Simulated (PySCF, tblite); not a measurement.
# C6H9BS: Lewis adducts, NMR shifts, part 2 of 4

tblite 0.8.0 and PySCF 2.14.0. Atoms count from 0.

## Step 7: Infrared spectrum with GFN2-xTB

Job settings and geometry (Å):

```
{"job": {"kind": "ir", "xc": "GFN2-xTB", "basis": "xTB"}, "charge": -1, "multiplicity": 1}
C     -1.862478    -1.094499     0.185123
B     -0.998341    -0.167606    -0.867234
C     -1.691942     1.314168    -1.029113
C      0.514148    -0.007997    -0.312229
C      1.290134    -0.885607     0.387776
C      2.601317    -0.445806     0.686867
C      2.848565     0.799060     0.209965
S      1.461318     1.430998    -0.610712
H     -1.493762    -2.121380     0.238763
H     -1.841140    -0.694674     1.201636
H     -2.912546    -1.153147    -0.110930
H     -1.778426     1.834213    -0.071883
H     -1.113120     1.963898    -1.690337
H     -2.699648     1.252066    -1.448066
H      0.923911    -1.852911     0.693100
H      3.326379    -1.032734     1.234304
H      3.742970     1.389746     0.283812
H     -0.927585    -0.720996    -1.951925
```

Standard output:

```text
mode    cm-1     km/mol
  1     -15.9      0.41
  2     120.7      0.27
  3     136.9      0.46
  4     172.4      0.12
  5     187.4      0.03
  6     251.1      1.61
  7     314.7      0.21
  8     338.0      1.25
  9     431.2      2.40
 10     494.4      2.32
 11     555.1      1.86
 12     627.5      1.67
 13     694.9      4.78
 14     718.9      2.92
 15     756.7      3.16
 16     776.6      0.51
 17     794.3      4.77
 18     809.2      0.15
 19     829.9     24.01
 20     835.0      0.22
 21     883.4      5.51
 22     941.0     23.18
 23     957.6     24.27
 24     999.4     30.13
 25    1075.2      7.20
 26    1084.5     75.83
 27    1108.6    100.29
 28    1113.4    111.31
 29    1190.7      4.06
 30    1321.7     14.39
 31    1377.5      3.44
 32    1388.8      2.85
 33    1451.8     51.45
 34    1544.4      1.87
 35    1546.2      1.70
 36    1549.9      1.06
 37    1550.8      5.67
 38    1557.0      4.35
 39    2169.1    428.34
 40    2941.1     47.35
 41    2943.5     56.15
 42    2950.4    309.29
 43    2951.6    235.32
 44    2968.1     98.89
 45    2974.3     76.32
 46    3036.3    125.66
 47    3086.0    110.54
 48    3113.5     68.85
ZPE 368.669  H(298)-E 395.930  G(298)-E 278.902 kJ/mol  S 392.51 J/(mol K)
```

Which atoms move in the most intense modes:

```tsv
cm⁻¹	km/mol	atoms
1109	100.3	B1 25 %, H17 20 %, H15 15 %, H14 13 %
1113	111.3	H17 51 %, B1 30 %
2169	428.3	H17 93 %
2950	309.3	H10 39 %, H9 20 %, H13 16 %
2952	235.3	H8 27 %, H9 25 %, H12 21 %, H11 17 %
2968	98.9	H12 27 %, H11 23 %, H13 17 %, H8 12 %
3036	125.7	H15 90 %
3086	110.5	H14 89 %
```

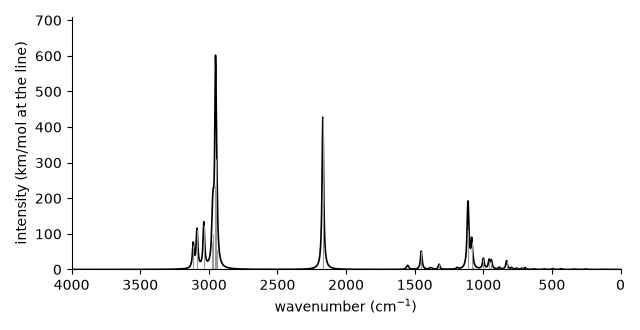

The infrared spectrum from these modes, unscaled. Lines are broadened to a width of 14 cm⁻¹ (Lorentzian).

## Step 8: Relaxing the molecule at PBE0-D3(BJ)/ma-def2-SVP

This step treats C₆H₁₀BS−, `C[BH-](C)c1cccs1`.

Settings changed since step 7:

```diff
@@ -1,2 +1,2 @@
-{"job": {"kind": "ir", "xc": "GFN2-xTB", "basis": "xTB"}, "charge": -1, "multiplicity": 1}
+{"job": {"xc": "PBE0", "basis": "ma-def2-SVP", "d3": "d3bj", "grid": 1, "kind": "geom"}, "charge": -1, "multiplicity": 1}
 C     -1.862478    -1.094499     0.185123
```

Standard output:

```text
step   0  E = -656.99797677  max force = 0.015067
step   1  E = -657.00098615  max force = 0.002914
step   2  E = -657.00107504  max force = 0.000415
step   3  E = -657.00112526  max force = 0.001134
step   4  E = -657.00116444  max force = 0.000978
step   5  E = -657.00121709  max force = 0.000305
step   6  E = -657.00130566  max force = 0.001318
step   7  E = -657.00137879  max force = 0.001416
step   8  E = -657.00143085  max force = 0.000391
step   9  E = -657.00143361  max force = 0.000120
optimisation converged
```

Run time: 2.6 min. Hardware: 1 thread of Arm Neoverse V2, shared host; peak memory 0.9 GiB.

The steps of the relaxation:

```tsv
step	energy from step 0 (eV)	largest force component (eV/Å)
0	0.0000	0.7748
1	-0.0819	0.1498
2	-0.0843	0.0213
3	-0.0857	0.0583
4	-0.0867	0.0503
5	-0.0882	0.0157
6	-0.0906	0.0678
7	-0.0926	0.0728
8	-0.0940	0.0201
9	-0.0941	0.0062
```

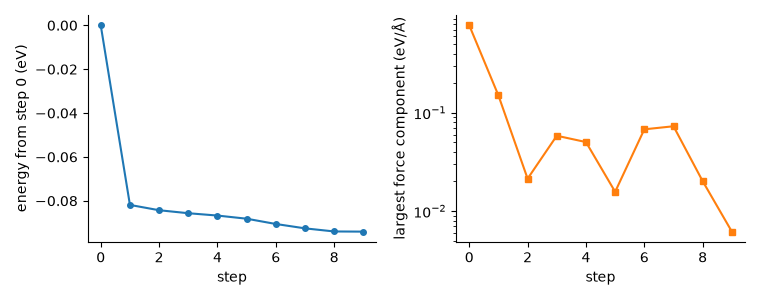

Energy and force, step by step.

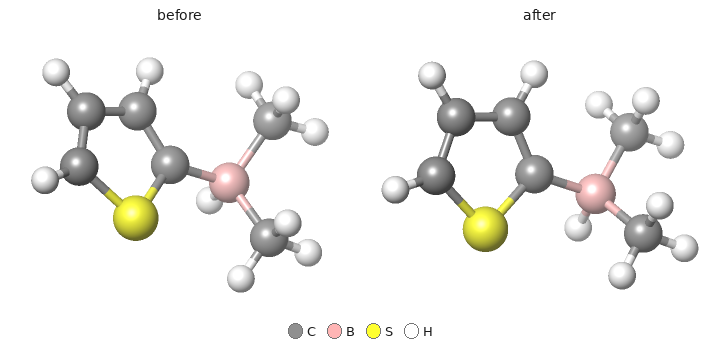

The geometry before (left) and after (right).

Distances of close pairs at the start and the end, largest changes first:

```tsv
bond	before (Å)	after (Å)	change (Å)
B1–H17	1.220	1.254	+0.034
C3–C4	1.365	1.382	+0.018
C0–H9	1.093	1.109	+0.017
C5–C6	1.356	1.372	+0.016
C6–H16	1.074	1.090	+0.016
C2–H11	1.093	1.108	+0.016
C4–H14	1.078	1.093	+0.015
C0–H8	1.092	1.107	+0.014
```

The next job starts from the end point, and lists it.

```tsv
at the end point	value
point group (found at 0.08 Å tolerance)	C1
rotational constants (GHz, main isotopes)	3.096, 1.220, 0.947
```

## Step 9: Single point (C6H10BS−): wB97X-D3(BJ)/ma-def2-SVP

Geometry: PBE0-D3(BJ)/ma-def2-SVP.

Job settings and geometry (Å):

```
{"job": {"kind": "sp", "xc": "wB97X", "basis": "ma-def2-SVP", "d3": "d3bj", "grid": 2}, "charge": -1, "multiplicity": 1}
C     -1.785912    -1.290522    -0.171822
B     -1.000744    -0.055800    -0.912035
C     -1.769625     1.374329    -0.644230
C      0.537546     0.019550    -0.380236
C      1.195503    -0.698439     0.600990
C      2.562278    -0.340748     0.809254
C      2.973559     0.671057    -0.021293
S      1.670648     1.163150    -1.044044
H     -1.306252    -2.273523    -0.341420
H     -1.851076    -1.147067     0.926254
H     -2.825766    -1.374600    -0.540896
H     -1.825823     1.611684     0.437059
H     -1.270517     2.232101    -1.133637
H     -2.809045     1.347066    -1.024895
H      0.687678    -1.483762     1.166834
H      3.217094    -0.816284     1.545576
H      3.957197     1.137632    -0.083667
H     -0.961267    -0.267622    -2.147600
```

Standard output:

```text
coarse grid: 15432 points
cycle   1  E = -657.4591777342  dE =  1.197e+00  |g| = 4.695e-01  |ddm| = 7.838e+00
cycle   2  E = -657.4984060122  dE = -3.923e-02  |g| = 3.886e-01  |ddm| = 3.989e+00
cycle   3  E = -657.5396184525  dE = -4.121e-02  |g| = 7.667e-02  |ddm| = 1.516e+00
cycle   4  E = -657.5411578217  dE = -1.539e-03  |g| = 3.816e-02  |ddm| = 4.337e-01
cycle   5  E = -657.5415760397  dE = -4.182e-04  |g| = 5.630e-03  |ddm| = 2.570e-01
cycle   6  E = -657.5415928804  dE = -1.684e-05  |g| = 2.159e-03  |ddm| = 5.456e-02
cycle   7  E = -657.5415962027  dE = -3.322e-06  |g| = 7.906e-04  |ddm| = 2.988e-02
final grid: 143928 points
cycle   8  E = -657.6108458316  dE = -2.149e-05  |g| = 2.988e-03  |ddm| = 8.400e-02
cycle   9  E = -657.6108470381  dE = -1.207e-06  |g| = 2.335e-03  |ddm| = 1.599e-02
cycle  10  E = -657.6108485135  dE = -1.475e-06  |g| = 2.439e-04  |ddm| = 6.564e-03
cycle  11  E = -657.6108485341  dE = -2.051e-08  |g| = 1.551e-04  |ddm| = 2.550e-03
cycle  12  E = -657.6108485427  dE = -8.662e-09  |g| = 4.781e-05  |ddm| = 6.253e-04
converged SCF energy = -657.6108485427
```

Wall time 19 s (1 thread of Arm Neoverse V2, shared host); peak memory 0.97 GiB.

## Step 10: Single point (C₆H₁₀BS−): wB97X-D3(BJ)/ma-def2-SVP in dichloromethane

Geometry: PBE0-D3(BJ)/ma-def2-SVP.

Settings changed since step 9:

```diff
@@ -1,2 +1,2 @@
-{"job": {"kind": "sp", "xc": "wB97X", "basis": "ma-def2-SVP", "d3": "d3bj", "grid": 2}, "charge": -1, "multiplicity": 1}
+{"job": {"kind": "sp", "xc": "wB97X", "basis": "ma-def2-SVP", "d3": "d3bj", "grid": 2, "solvent": "dichloromethane"}, "charge": -1, "multiplicity": 1}
 C     -1.785912    -1.290522    -0.171822
```

Standard output:

```text
final grid: 143928 points
cycle   1  E = -657.6800241384  dE = -1.889e-03  |g| = 3.337e-02  |ddm| = 9.534e-01
cycle   2  E = -657.6801941364  dE = -1.700e-04  |g| = 2.861e-02  |ddm| = 3.502e-01
cycle   3  E = -657.6804308040  dE = -2.367e-04  |g| = 5.248e-03  |ddm| = 8.229e-02
cycle   4  E = -657.6804447594  dE = -1.396e-05  |g| = 1.860e-03  |ddm| = 6.319e-02
cycle   5  E = -657.6804472914  dE = -2.532e-06  |g| = 5.157e-04  |ddm| = 3.038e-02
cycle   6  E = -657.6804474713  dE = -1.799e-07  |g| = 2.057e-04  |ddm| = 5.308e-03
cycle   7  E = -657.6804475163  dE = -4.496e-08  |g| = 7.028e-05  |ddm| = 3.168e-03
cycle   8  E = -657.6804475207  dE = -4.438e-09  |g| = 2.530e-05  |ddm| = 5.529e-04
converged SCF energy = -657.6804475207
```

It took 14 s on 1 thread of Arm Neoverse V2, shared host; peak memory 1.2 GiB.

## Step 11: Single point (C6H9BS): wB97X-D3(BJ)/ma-def2-SVP in dichloromethane

Geometry: PBE0-D3(BJ)/ma-def2-SVP.

Job settings and geometry (Å):

```
{"job": {"kind": "sp", "xc": "wB97X", "basis": "ma-def2-SVP", "d3": "d3bj", "grid": 2, "solvent": "dichloromethane"}, "charge": 0, "multiplicity": 1}
C     -1.895331    -1.133766     0.170818
B     -1.040445     0.094349    -0.321354
C     -1.757937     1.264958    -1.092179
C      0.485474     0.120667    -0.063566
C      1.273647    -0.769286     0.652358
C      2.648309    -0.438250     0.679224
C      2.913209     0.715814    -0.023992
S      1.496167     1.381281    -0.701770
H     -1.973931    -1.830995    -0.685730
H     -1.462542    -1.706482     1.004103
H     -2.929591    -0.855148     0.427609
H     -2.372525     1.824021    -0.361817
H     -1.095626     1.991167    -1.586563
H     -2.472478     0.876665    -1.837436
H      0.855510    -1.646338     1.150263
H      3.416146    -1.019719     1.192198
H      3.880526     1.197338    -0.170444
```

Standard output:

```text
final grid: 138552 points
cycle   1  E = -656.9753264901  dE = -2.810e-04  |g| = 9.406e-03  |ddm| = 9.903e-01
cycle   2  E = -656.9753551023  dE = -2.861e-05  |g| = 5.892e-03  |ddm| = 2.001e-01
cycle   3  E = -656.9753650654  dE = -9.963e-06  |g| = 1.640e-03  |ddm| = 4.057e-02
cycle   4  E = -656.9753664599  dE = -1.395e-06  |g| = 8.029e-04  |ddm| = 2.799e-02
cycle   5  E = -656.9753667471  dE = -2.872e-07  |g| = 1.645e-04  |ddm| = 8.452e-03
cycle   6  E = -656.9753667690  dE = -2.186e-08  |g| = 7.345e-05  |ddm| = 9.420e-04
cycle   7  E = -656.9753667761  dE = -7.182e-09  |g| = 2.989e-05  |ddm| = 8.423e-04
converged SCF energy = -656.9753667761
```

It took 11 s on 1 thread of Arm Neoverse V2, shared host; peak memory 1.1 GiB.

## Step 12: Optimising the geometry with GFN2-xTB

This step treats C6H9BFS−, `C[B-](C)(F)c1cccs1`.

Job settings and geometry (Å):

```
{"job": {"kind": "relax", "xc": "GFN2-xTB", "basis": "xTB"}, "charge": -1, "multiplicity": 1}
C     -1.879100    -1.139900     0.165500
B     -1.051200     0.103000    -0.344400
C     -1.740500     1.257300    -1.089000
C      0.483000     0.135300    -0.084200
C      1.270400    -0.773100     0.663700
C      2.637300    -0.440000     0.670400
C      2.913600     0.721600    -0.035000
S      1.507600     1.390300    -0.696700
H     -1.964900    -1.837800    -0.687000
H     -1.471900    -1.709200     1.009400
H     -2.936500    -0.859100     0.420700
H     -2.381000     1.817300    -0.361900
H     -1.106800     1.993500    -1.570000
H     -2.465100     0.874700    -1.846300
H      0.848000    -1.629400     1.150800
H      3.409800    -1.017800     1.213200
H      3.881700     1.203500    -0.167400
F     -0.921800     0.868100     0.924300
```

Standard output:

```text
step      E/eV     max force
  0    -729.47370    4.708
  1    -730.29767    2.932
  2    -730.83313    1.795
  3    -731.05632    1.002
  4    -731.14906    0.789
  5    -731.20912    0.695
  6    -731.26271    0.633
  7    -731.31228    0.616
  8    -731.35310    0.438
  9    -731.38414    0.461
 10    -731.40770    0.426
 11    -731.42349    0.292
 12    -731.43430    0.232
 13    -731.44343    0.226
 14    -731.45124    0.210
 15    -731.45824    0.224
 16    -731.46524    0.211
 17    -731.47368    0.268
 18    -731.48498    0.313
 19    -731.49829    0.281
 20    -731.50988    0.229
 21    -731.51755    0.235
 22    -731.52199    0.205
 23    -731.52562    0.178
 24    -731.53038    0.172
 25    -731.53635    0.184
 26    -731.54295    0.195
 27    -731.54913    0.196
 28    -731.55457    0.188
 29    -731.55912    0.182
 30    -731.56254    0.153
 31    -731.56523    0.143
 32    -731.56771    0.118
 33    -731.56991    0.103
 34    -731.57136    0.089
 35    -731.57210    0.057
 36    -731.57255    0.048
 37    -731.57306    0.071
 38    -731.57367    0.079
 39    -731.57438    0.076
 40    -731.57504    0.071
 41    -731.57559    0.048
 42    -731.57610    0.072
 43    -731.57672    0.081
 44    -731.57755    0.076
 45    -731.57863    0.085
 46    -731.57986    0.085
 47    -731.58110    0.101
 48    -731.58238    0.099
 49    -731.58377    0.084
 50    -731.58520    0.087
 51    -731.58666    0.082
 52    -731.58822    0.083
 53    -731.58999    0.096
 54    -731.59185    0.114
 55    -731.59311    0.124
 56    -731.59465    0.128
 57    -731.59597    0.089
 58    -731.59734    0.068
 59    -731.59847    0.090
 60    -731.59987    0.113
 61    -731.60136    0.117
 62    -731.60341    0.105
 63    -731.60543    0.132
 64    -731.60566    0.187
 65    -731.60810    0.099
 66    -731.60901    0.087
 67    -731.61051    0.067
 68    -731.61160    0.078
 69    -731.61274    0.063
 70    -731.61355    0.064
 71    -731.61434    0.073
 72    -731.61527    0.106
 73    -731.61611    0.071
 74    -731.61673    0.044
 75    -731.61702    0.042
 76    -731.61743    0.055
 77    -731.61791    0.064
 78    -731.61832    0.050
 79    -731.61855    0.035
 80    -731.61868    0.026
 81    -731.61878    0.027
 82    -731.61893    0.030
 83    -731.61912    0.037
 84    -731.61937    0.049
 85    -731.61969    0.051
 86    -731.62009    0.056
 87    -731.62063    0.077
 88    -731.62123    0.068
 89    -731.62185    0.053
 90    -731.62222    0.051
 91    -731.62252    0.046
 92    -731.62273    0.039
 93    -731.62300    0.046
 94    -731.62322    0.043
 95    -731.62340    0.023
 96    -731.62351    0.022
 97    -731.62361    0.025
 98    -731.62373    0.031
 99    -731.62385    0.027
100    -731.62397    0.028
101    -731.62411    0.027
102    -731.62427    0.031
103    -731.62445    0.037
104    -731.62461    0.027
105    -731.62472    0.023
106    -731.62479    0.022
107    -731.62490    0.027
108    -731.62509    0.043
109    -731.62545    0.079
110    -731.62609    0.115
111    -731.62706    0.130
112    -731.62828    0.101
113    -731.62946    0.080
114    -731.62988    0.072
115    -731.63030    0.130
116    -731.63095    0.057
117    -731.63141    0.054
118    -731.63280    0.074
119    -731.63338    0.047
120    -731.63387    0.064
121    -731.63414    0.047
122    -731.63437    0.051
123    -731.63481    0.092
124    -731.63552    0.067
125    -731.63650    0.068
126    -731.63699    0.070
127    -731.63816    0.111
128    -731.63470    0.243
129    -731.63994    0.124
130    -731.64086    0.060
131    -731.64221    0.155
132    -731.64303    0.055
133    -731.64373    0.054
134    -731.64502    0.104
135    -731.64594    0.088
136    -731.64784    0.091
137    -731.64973    0.077
138    -731.65065    0.118
139    -731.64157    0.349
140    -731.65214    0.091
141    -731.65300    0.087
142    -731.65451    0.155
143    -731.65569    0.100
144    -731.65657    0.051
145    -731.65782    0.153
146    -731.65906    0.089
147    -731.66068    0.101
148    -731.66077    0.182
149    -731.66266    0.140
150    -731.66378    0.078
151    -731.66488    0.086
152    -731.66601    0.071
153    -731.66780    0.093
154    -731.66883    0.105
155    -731.66992    0.121
156    -731.66974    0.158
157    -731.67157    0.062
158    -731.67209    0.051
159    -731.67303    0.126
160    -731.67364    0.064
161    -731.67403    0.090
162    -731.67470    0.057
163    -731.67523    0.053
164    -731.67565    0.061
165    -731.67624    0.054
166    -731.67683    0.057
167    -731.67730    0.064
168    -731.67767    0.060
169    -731.67798    0.069
170    -731.67834    0.053
171    -731.67879    0.056
172    -731.67909    0.043
173    -731.67956    0.048
174    -731.68002    0.041
175    -731.68049    0.050
176    -731.68101    0.057
177    -731.68172    0.077
178    -731.68283    0.118
179    -731.68441    0.148
180    -731.68666    0.140
181    -731.68935    0.127
182    -731.69056    0.187
183    -731.69140    0.110
184    -731.69278    0.073
185    -731.69361    0.091
186    -731.69449    0.102
187    -731.69543    0.057
188    -731.69600    0.062
189    -731.69647    0.052
190    -731.69675    0.054
191    -731.69703    0.039
192    -731.69723    0.033
193    -731.69734    0.030
194    -731.69751    0.026
195    -731.69763    0.027
196    -731.69772    0.027
197    -731.69779    0.023
198    -731.69786    0.021
199    -731.69793    0.025
200    -731.69801    0.028
201    -731.69812    0.028
202    -731.69826    0.023
203    -731.69844    0.031
204    -731.69858    0.026
205    -731.69867    0.019
206    -731.69875    0.022
207    -731.69883    0.028
208    -731.69892    0.030
209    -731.69901    0.025
210    -731.69913    0.020
211    -731.69922    0.021
212    -731.69932    0.021
213    -731.69940    0.022
214    -731.69946    0.018
215    -731.69953    0.022
216    -731.69963    0.027
217    -731.69972    0.029
218    -731.69981    0.022
219    -731.69988    0.016
220    -731.69996    0.013
221    -731.69999    0.010
222    -731.70002    0.009
```

Along the way: (not every step is listed)

```tsv
step	energy from step 0 (eV)	largest force (eV/Å)
0	0.0000	4.7083
1	-0.8240	2.9322
2	-1.3594	1.7951
3	-1.5826	1.0021
4	-1.6754	0.7886
5	-1.7354	0.6954
6	-1.7890	0.6333
7	-1.8386	0.6164
8	-1.8794	0.4379
28	-2.0809	0.1876
48	-2.1087	0.0994
68	-2.1379	0.0780
88	-2.1475	0.0684
108	-2.1514	0.0427
128	-2.1610	0.2427
148	-2.1871	0.1818
168	-2.2040	0.0604
188	-2.2223	0.0617
208	-2.2252	0.0304
217	-2.2260	0.0292
218	-2.2261	0.0221
219	-2.2262	0.0162
220	-2.2263	0.0132
221	-2.2263	0.0103
222	-2.2263	0.0088
```

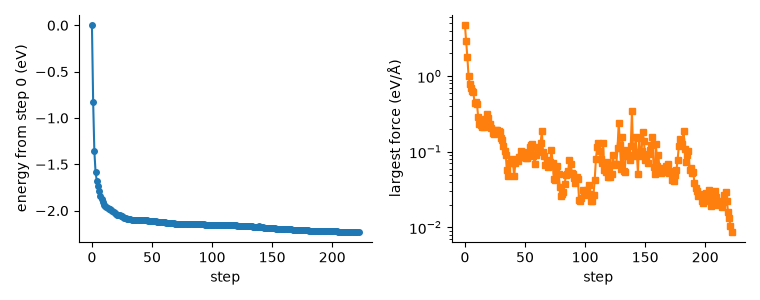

Energy and largest force along the relaxation.

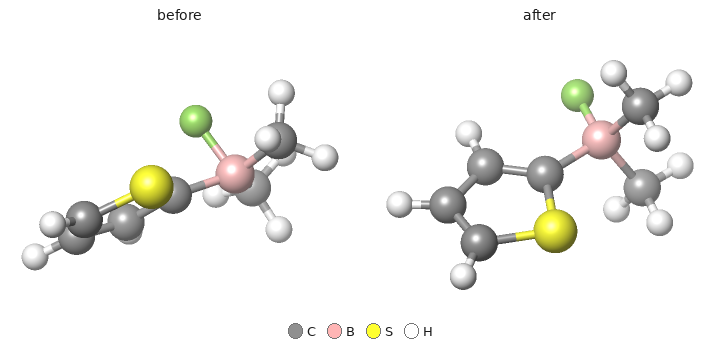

The geometry before (left) and after (right).

Close pairs (by a distance rule), those that changed most:

```tsv
bond	before (Å)	after (Å)	change (Å)
B1–C2	1.537	1.646	+0.109
C0–B1	1.578	1.645	+0.067
B1–C3	1.556	1.622	+0.065
C3–C4	1.416	1.362	-0.053
C6–S7	1.692	1.731	+0.040
B1–F17	1.487	1.449	-0.038
C0–H10	1.123	1.090	-0.033
C5–C6	1.387	1.356	-0.031
```

The end geometry stands in the next job.

## Step 13: Infrared spectrum with GFN2-xTB

Job settings and geometry (Å):

```
{"job": {"kind": "ir", "xc": "GFN2-xTB", "basis": "xTB"}, "charge": -1, "multiplicity": 1}
C     -1.849609    -1.240035    -0.384926
B     -1.191454     0.145379     0.210797
C     -1.698306     1.469686    -0.624402
C      0.426326     0.047788     0.154038
C      1.339422     0.067437     1.165052
C      2.691215    -0.046999     0.761770
C      2.819510    -0.156549    -0.583520
S      1.272305    -0.119022    -1.359495
H     -1.558200    -1.398089    -1.423691
H     -1.529347    -2.114720     0.183188
H     -2.939134    -1.212515    -0.348041
H     -2.784895     1.561184    -0.610436
H     -1.291341     2.391598    -0.206134
H     -1.385853     1.416665    -1.667675
H      1.036535     0.164086     2.194089
H      3.527987    -0.047934     1.445837
H      3.710823    -0.257037    -1.174494
F     -1.563151     0.287523     1.604272
```

Standard output:

```text
mode    cm-1     km/mol
  1      25.3      1.20
  2      96.9      0.05
  3     120.1      0.70
  4     140.0      0.00
  5     158.6      0.04
  6     241.0      0.28
  7     248.3      1.28
  8     254.7      6.70
  9     344.6      2.45
 10     348.8      2.38
 11     466.6      1.42
 12     485.0      0.65
 13     560.7      0.01
 14     617.9      1.67
 15     701.8      5.45
 16     705.3     39.35
 17     725.3      3.59
 18     790.7     14.75
 19     793.6      0.18
 20     801.6      4.78
 21     830.4     23.38
 22     840.0      0.55
 23     847.6      1.33
 24     918.0     50.49
 25    1001.6    143.73
 26    1003.3    127.92
 27    1037.7    136.88
 28    1073.2      5.93
 29    1096.7     21.95
 30    1188.0      5.77
 31    1322.0     13.16
 32    1367.1      0.01
 33    1376.4      5.43
 34    1455.2     37.19
 35    1529.2      1.92
 36    1533.9      2.45
 37    1536.5      0.07
 38    1542.3      2.46
 39    1546.8      4.03
 40    2970.3     71.82
 41    2976.8    147.65
 42    2977.3     17.98
 43    2983.5    277.37
 44    2991.8     60.26
 45    2996.5     70.70
 46    3048.1    114.42
 47    3108.2     76.38
 48    3118.8     52.21
ZPE 351.964  H(298)-E 382.040  G(298)-E 258.933 kJ/mol  S 412.91 J/(mol K)
```

The strongest bands and the atoms that carry them (share of the mass-weighted mode):

```tsv
cm⁻¹	km/mol	atoms
1002	143.7	B1 48 %
1003	127.9	B1 66 %
1038	136.9	B1 36 %, C3 12 %, H15 11 %
2970	71.8	H12 29 %, H9 27 %, H11 17 %, H10 16 %
2977	147.7	H9 37 %, H12 33 %, H11 11 %, H10 10 %
2984	277.4	H8 27 %, H13 25 %, H11 18 %, H10 17 %
3048	114.4	H15 90 %
3108	76.4	H14 86 %
```

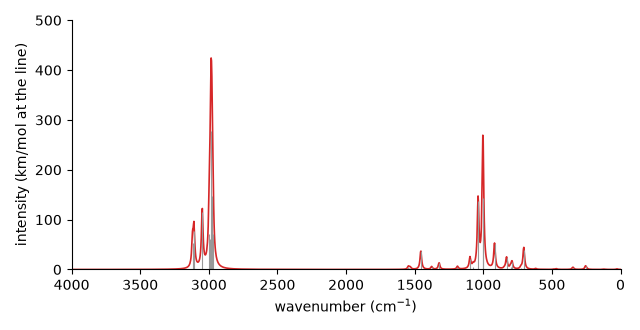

The infrared spectrum from these modes, unscaled. Lines are broadened to a width of 14 cm⁻¹ (Lorentzian).

(Continued in part 3 of 4.)
